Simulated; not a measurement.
```xyz
6
charge 1, multiplicity 1
C     0.4598   -0.1181    0.6047
C     0.3622    0.4860   -0.5126
S    -1.2719    0.0136    0.1009
H    -1.4509   -1.1798   -0.5292
H     0.7269    1.0207   -1.3771
H     0.9753   -0.5170    1.4658
```

Describe the molecule in this file.

It has 6 atoms: 2 carbon, 3 hydrogen and 1 sulfur (C₂H₃S⁺). This geometry has Cs symmetry. Coordination, clear cases only: 1 S trigonal pyramidal.

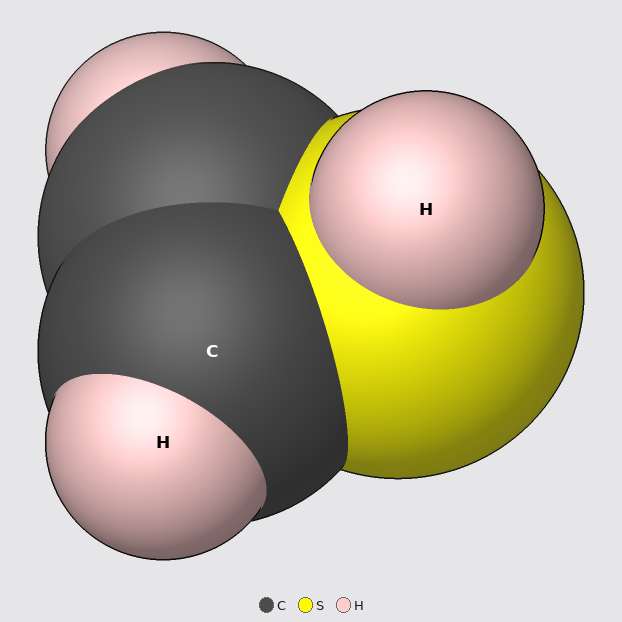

Simulated data, not a measurement (program: the program).

Timing: the CCSD(T)/def2-TZVPP run behind this (6 atoms in its input) took 9.5 s (wall time) on 2 threads of Arm Neoverse V1. The host was shared, so the time is rough. The program was a development build.
